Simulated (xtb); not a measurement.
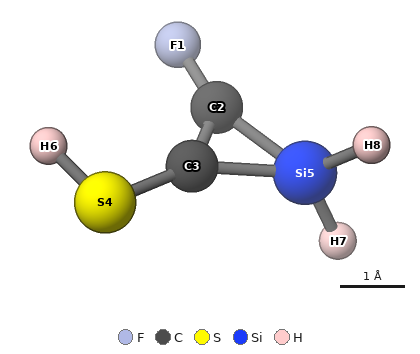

Fig. 1: The input geometry (ball-and-stick view, seen at a tilt; atoms are numbered from 1 in the order of the input).

**Run report: C2H3FSSi, geometry relaxation (part 1 of 3)**

- system: C2H3FSSi
- method: GFN2-xTB (xtb 6.7.1)

The geometry comes from this level: PBE0-D4/def2-TZVP.

**Output**
```
* xtb version 6.7.1
   ID    Z sym.   atoms
    1    9 F      1
    2    6 C      2, 3
    3   16 S      4
    4   14 Si     5
    5    1 H      6-8

           -------------------------------------------------
          |                Calculation Setup                |
           -------------------------------------------------

          program call               : xtb mol.xyz --ohess vtight --gfn 2 -P 1
          coordinate file            : mol.xyz
          omp threads                :                     1

           -------------------------------------------------
          |                 G F N 2 - x T B                 |
           -------------------------------------------------

      * Hamiltonian:
        H0-scaling (s, p, d)           1.850000    2.230000    2.230000
        zeta-weighting                 0.500000
      * Dispersion:
        s8                             2.700000
        a1                             0.520000
        a2                             5.000000
        s9                             5.000000
      * Repulsion:
        kExp                           1.500000    1.000000
        rExp                           1.000000
      * Coulomb:
        alpha                          2.000000
        third order                    shell-resolved
        anisotropic                    true
        a3                             3.000000
        a5                             4.000000
        cn-shift                       1.200000
        cn-exp                         4.000000
        max-rad                        5.000000

          ...................................................
          :                      SETUP                      :
          :.................................................:
          :  # basis functions                  35          :
          :  # atomic orbitals                  33          :
          :  # shells                           15          :
          :  # electrons                        28          :
          :  max. iterations                   250          :
          :  Hamiltonian                  GFN2-xTB          :
          :  restarted?                      false          :
          :  GBSA solvation                  false          :
          :  PC potential                    false          :
          :  electronic temp.          300.0000000     K    :
          :  accuracy                    1.0000000          :
          :  -> integral cutoff          0.2500000E+02      :
          :  -> integral neglect         0.1000000E-07      :
          :  -> SCF convergence          0.1000000E-05 Eh   :
          :  -> wf. convergence          0.1000000E-03 e    :
          :  Broyden damping             0.4000000          :
          :  net charge                          0          :
          :  unpaired electrons                  0          :
          ...................................................

 iter      E             dE          RMSdq      gap      omega  full diag
   1    -15.4955398 -0.154955E+02  0.682E+00    4.25       0.0  T
   2    -15.5321734 -0.366336E-01  0.400E+00    3.30       1.0  T
   3    -15.5252884  0.688498E-02  0.340E+00    3.83       1.0  T
   4    -15.5529752 -0.276867E-01  0.981E-01    3.83       1.0  T
   5    -15.5527644  0.210739E-03  0.583E-01    3.77       1.0  T
   6    -15.5534835 -0.719121E-03  0.352E-01    3.84       1.0  T
   7    -15.5538327 -0.349120E-03  0.855E-02    3.80       1.0  T
   8    -15.5538388 -0.614022E-05  0.214E-02    3.79       1.7  T
   9    -15.5538390 -0.240137E-06  0.109E-02    3.80       3.2  T
  10    -15.5538395 -0.430821E-06  0.296E-03    3.79      12.0  T
  11    -15.5538395 -0.331579E-08  0.173E-03    3.79      20.4  T
  12    -15.5538395 -0.108039E-08  0.592E-04    3.79      59.8  T
  13    -15.5538395 -0.455994E-09  0.233E-04    3.79     151.7  T

   *** convergence criteria satisfied after 13 iterations ***

         #    Occupation            Energy/Eh            Energy/eV
      -------------------------------------------------------------
         1        2.0000           -0.8209733             -22.3398
       ...           ...                  ...                  ...
         8        2.0000           -0.5156026             -14.0303
         9        2.0000           -0.4878225             -13.2743
        10        2.0000           -0.4591287             -12.4935
        11        2.0000           -0.4338915             -11.8068
        12        2.0000           -0.4213274             -11.4649
        13        2.0000           -0.3890479             -10.5865
        14        2.0000           -0.3753774             -10.2145 (HOMO)
        15                         -0.2359875              -6.4215 (LUMO)
        16                         -0.2313666              -6.2958
        17                         -0.1932715              -5.2592
        18                         -0.1791866              -4.8759
        19                         -0.1437233              -3.9109
       ...                                ...                  ...
        33                          0.7803282              21.2338
      -------------------------------------------------------------
                  HL-Gap            0.1393899 Eh            3.7930 eV
             Fermi-level           -0.3056825 Eh           -8.3180 eV

 SCC (total)                   0 d,  0 h,  0 min,  0.007 sec
 SCC setup                      ...        0 min,  0.000 sec (  0.986%)
 Dispersion                     ...        0 min,  0.000 sec (  0.411%)
 classical contributions        ...        0 min,  0.000 sec (  0.190%)
 integral evaluation            ...        0 min,  0.001 sec ( 12.918%)
 iterations                     ...        0 min,  0.004 sec ( 61.093%)
 molecular gradient             ...        0 min,  0.002 sec ( 23.342%)
 printout                       ...        0 min,  0.000 sec (  0.925%)

         :::::::::::::::::::::::::::::::::::::::::::::::::::::
         ::                     SUMMARY                     ::
         :::::::::::::::::::::::::::::::::::::::::::::::::::::
         :: total energy             -15.408119709615 Eh    ::
         :: gradient norm              0.084878364065 Eh/a0 ::
         :: HOMO-LUMO gap              3.792992591923 eV    ::
         ::.................................................::
         :: SCC energy               -15.553835957009 Eh    ::
         :: -> isotropic ES            0.022492063241 Eh    ::
         :: -> anisotropic ES          0.002790704492 Eh    ::
         :: -> anisotropic XC         -0.000972547778 Eh    ::
         :: -> dispersion             -0.005372513490 Eh    ::
         :: repulsion energy           0.145716247393 Eh    ::
         :: add. restraining           0.000000000000 Eh    ::
         :: total charge              -0.000000000000 e     ::
         :::::::::::::::::::::::::::::::::::::::::::::::::::::

      -----------------------------------------------------------
     |                   =====================                   |
     |                        A N C O P T                        |
     |                   =====================                   |
     |               Approximate Normal Coordinate               |
     |                Rational Function Optimizer                |
      -----------------------------------------------------------
      -----------------------------------------------------------
     |                   =====================                   |
     |                        A N C O P T                        |
     |                   =====================                   |
     |               Approximate Normal Coordinate               |
     |                Rational Function Optimizer                |
      -----------------------------------------------------------

          ...................................................
          :                      SETUP                      :
          :.................................................:
          :   optimization level         verytight          :
          :   max. optcycles                   200          :
          :   ANC micro-cycles                  20          :
          :   degrees of freedom                18          :
          :.................................................:
          :   RF solver                   davidson          :
          :   write xtbopt.log                true          :
          :   linear?                        false          :
          :   energy convergence         0.1000000E-06 Eh   :
          :   grad. convergence          0.2000000E-03 Eh/α :
          :   maxmium RF displ.          1.0000000          :
          :   Hlow (freq-cutoff)         0.1000000E-01      :
          :   Hmax (freq-cutoff)         5.0000000          :
          :   S6 in model hess.         20.0000000          :
          ...................................................

generating ANC from exact Hessian ...
Using Lindh-Hessian (1995)
 Shifting diagonal of input Hessian by    7.6135581003689817E-003
 Lowest  eigenvalues of input Hessian
    0.000000    0.000000    0.000000    0.000000    0.000000    0.000000
    0.010000    0.014868    0.018617    0.025225    0.030896    0.037103
    0.067744    0.085857    0.233855    0.241841    0.261420    0.578760
 Highest eigenvalues
    0.592916    0.628870    0.827377    1.137899    1.666781    2.276152

........................................................................
.............................. CYCLE    1 ..............................
........................................................................

 iter      E             dE          RMSdq      gap      omega  full diag
   1    -15.5538395 -0.155538E+02  0.313E-05    3.79       0.0  T
   2    -15.5538395 -0.390799E-12  0.307E-05    3.79    1152.7  T
   3    -15.5538395 -0.142286E-11  0.187E-05    3.79    1891.8  T
     SCC iter.                  ...        0 min,  0.001 sec
     gradient                   ...        0 min,  0.002 sec
 * total energy  :   -15.4081197 Eh     change       -0.4093792E-10 Eh
   gradient norm :     0.0848778 Eh/α   predicted     0.0000000E+00 (-100.00%)
   displ. norm   :     0.1031893 α      lambda       -0.7130436E-02
   maximum displ.:     0.0530780 α      in ANC's #14, #16, #13, ...

........................................................................
.............................. CYCLE    2 ..............................
........................................................................

 iter      E             dE          RMSdq      gap      omega  full diag
   1    -15.5438376 -0.155438E+02  0.399E-01    3.65       0.0  T
   2    -15.5439166 -0.790456E-04  0.467E-01    3.56       1.0  T
   3    -15.5440270 -0.110393E-03  0.396E-01    3.58       1.0  T
   4    -15.5440597 -0.327001E-04  0.125E-01    3.57       1.0  T
   5    -15.5440846 -0.248891E-04  0.829E-02    3.58       1.0  T
   6    -15.5441018 -0.172406E-04  0.156E-02    3.59       2.3  T
   7    -15.5441019 -0.295594E-07  0.873E-03    3.59       4.0  T
   8    -15.5441020 -0.827047E-07  0.123E-03    3.59      28.7  T
   9    -15.5441020 -0.799430E-09  0.476E-04    3.59      74.3  T
  10    -15.5441020 -0.161934E-09  0.168E-04    3.59     210.6  T
     SCC iter.                  ...        0 min,  0.002 sec
     gradient                   ...        0 min,  0.002 sec
 * total energy  :   -15.4127040 Eh     change       -0.4584252E-02 Eh
   gradient norm :     0.0256144 Eh/α   predicted    -0.3603184E-02 ( -21.40%)
   displ. norm   :     0.0805268 α      lambda       -0.1220765E-02
   maximum displ.:     0.0500498 α      in ANC's #5, #3, #8, ...

........................................................................
.............................. CYCLE    3 ..............................
........................................................................

 iter      E             dE          RMSdq      gap      omega  full diag
   1    -15.5406378 -0.155406E+02  0.172E-01    3.52       0.0  T
   2    -15.5406597 -0.219499E-04  0.219E-01    3.46       1.0  T
   3    -15.5406945 -0.347845E-04  0.179E-01    3.46       1.0  T
   4    -15.5407056 -0.110665E-04  0.735E-02    3.46       1.0  T
   5    -15.5407132 -0.765394E-05  0.280E-02    3.47       1.3  T
   6    -15.5407161 -0.287412E-05  0.692E-03    3.47       5.1  T
   7    -15.5407161 -0.454482E-08  0.408E-03    3.47       8.7  T
   8    -15.5407161 -0.120236E-07  0.662E-04    3.47      53.4  T
   9    -15.5407161 -0.289816E-09  0.246E-04    3.47     143.7  T
     SCC iter.                  ...        0 min,  0.002 sec
     gradient                   ...        0 min,  0.002 sec
 * total energy  :   -15.4134472 Eh     change       -0.7432514E-03 Eh
   gradient norm :     0.0080954 Eh/α   predicted    -0.6143399E-03 ( -17.34%)
   displ. norm   :     0.0611744 α      lambda       -0.1705184E-03
   maximum displ.:     0.0428065 α      in ANC's #5, #3, #8, ...

........................................................................
.............................. CYCLE    4 ..............................
........................................................................

 iter      E             dE          RMSdq      gap      omega  full diag
   1    -15.5397399 -0.155397E+02  0.943E-02    3.45       0.0  T
   2    -15.5397434 -0.344478E-05  0.798E-02    3.42       1.0  T
   3    -15.5397487 -0.536932E-05  0.460E-02    3.43       1.0  T
   4    -15.5397495 -0.796103E-06  0.222E-02    3.42       1.6  T
   5    -15.5397500 -0.481506E-06  0.860E-03    3.43       4.1  T
   6    -15.5397501 -0.967166E-07  0.558E-03    3.43       6.3  T
   7    -15.5397502 -0.138247E-06  0.152E-03    3.43      23.3  T
   8    -15.5397502 -0.211573E-09  0.463E-04    3.43      76.4  T
   9    -15.5397502 -0.210237E-09  0.182E-04    3.43     194.3  T
     SCC iter.                  ...        0 min,  0.002 sec
     gradient                   ...        0 min,  0.002 sec
 * total energy  :   -15.4135593 Eh     change       -0.1121029E-03 Eh
   gradient norm :     0.0050092 Eh/α   predicted    -0.8557644E-04 ( -23.66%)
   displ. norm   :     0.0476230 α      lambda       -0.5973172E-04
   maximum displ.:     0.0377938 α      in ANC's #5, #3, #8, ...

........................................................................
.............................. CYCLE    5 ..............................
........................................................................
```

Timing: the xtb run behind this (8 atoms in its input) took 0.29 s of wall time on one thread of Intel Xeon Platinum 8375C (Ice Lake). The command was `xtb mol.xyz --ohess vtight --gfn 2 -P 1 > mol.out`. The host was shared, so the time is rough.
